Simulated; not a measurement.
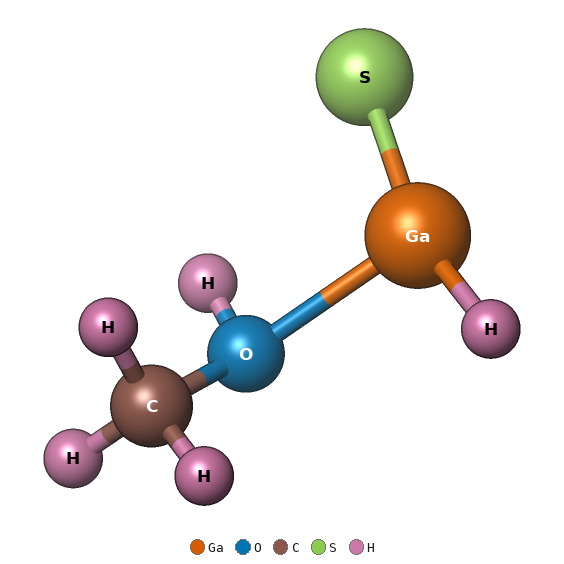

The picture shows a molecular structure as a ball-and-stick model. Every bond is drawn as one stick, whatever its order.

The geometry was computed by an optimisation with PBE0-D4/def2-TZVP.

**What is the molecular formula?**

CH₅GaOS, 9 atoms: 1 carbon, 5 hydrogen, 1 gallium, 1 oxygen and 1 sulfur.

**How many sets of symmetry-equivalent atoms are there?**

9: 1 Ga, 1 O, 1 C, 1 S, 1 H, 1 H, 1 H, 1 H, 1 H.

More results for the same structure follow; atom numbers are the same in all pictures, views and colours differ.

Dipole moment

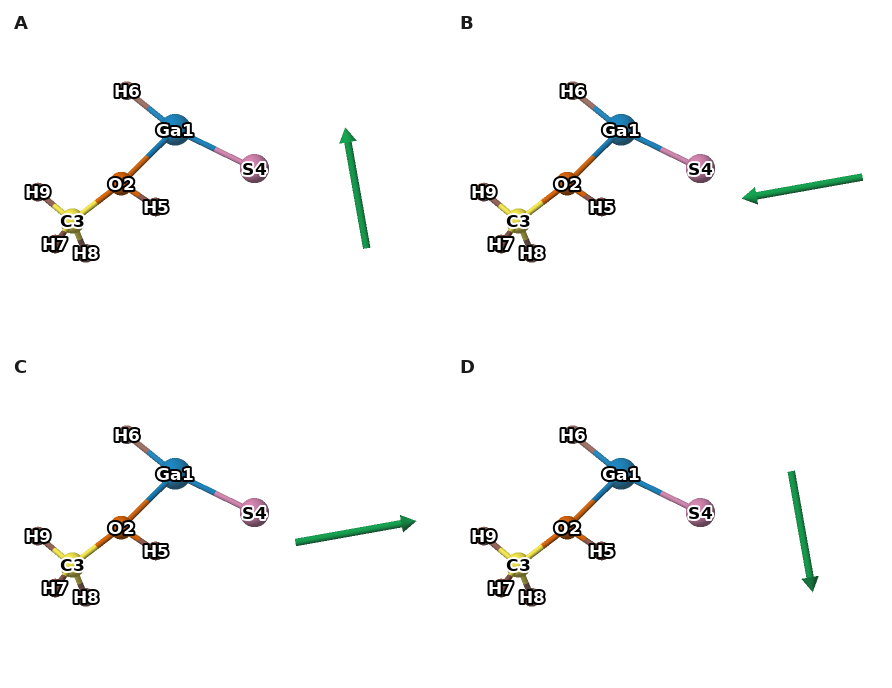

The same molecule four times, each with an arrow. Method: RKS PBE0-D4/def2-TZVP.

**Which arrow points along the dipole moment, from the negative to the positive end?**

B. The dipole moment is 5.71 D; it points from the side of S4 to the side of H9 (the outermost atoms at the two ends).

Electronic properties

Method: RKS r2SCAN-D4/def2-TZVPP.

**Give the dispersion correction at this level.**

−4.2 kJ/mol.

Charges

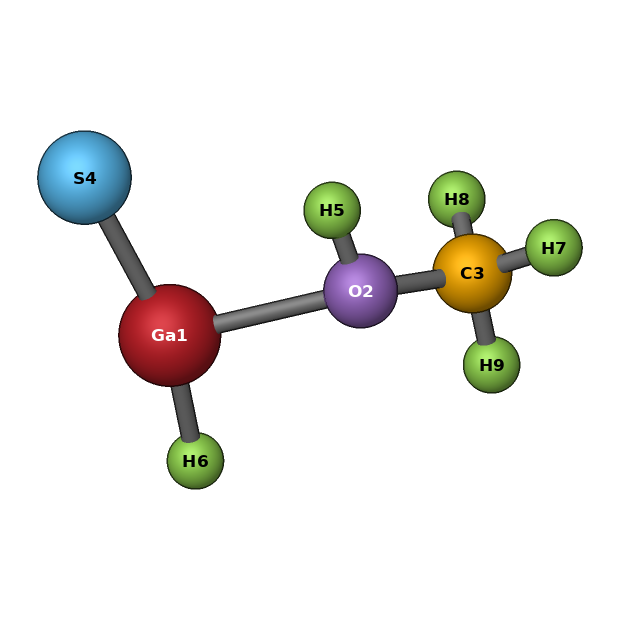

The questions are on Mulliken charges. Level of theory: RKS PBE0-D4/def2-TZVP.

**Which atom carries the highest charge (most positive or least negative)?**

H5 (0.33 e).

**And the lowest?**

S4 (−0.44 e).

List the Mulliken charges.

```csv
atom,value (e)
Ga1,0.28
O2,−0.36
C3,−0.22
S4,−0.44
H5,0.33
H6,−0.02
H7,0.15
H8,0.15
H9,0.15
```

Mulliken values depend strongly on the basis set and can even reverse the polarity of a bond.

Wall time of the runs with 9 atoms in the input: r2SCAN-D4/def2-TZVPP, 6.5 s; PBE0-D4/def2-TZVP, 73 s; PBE0-D4/def2-TZVP vibrational analysis, 3.9 min. They ran on 4 threads of Intel Xeon at 2.5 GHz. Launch command: `dft run in.yaml --threads 4 --pin off --events-out ev --progress --plain --max-ram 9574MiB`. The times give a sense of scale, and aren't a controlled comparison. The hosts were shared with other jobs. The program was a development build.
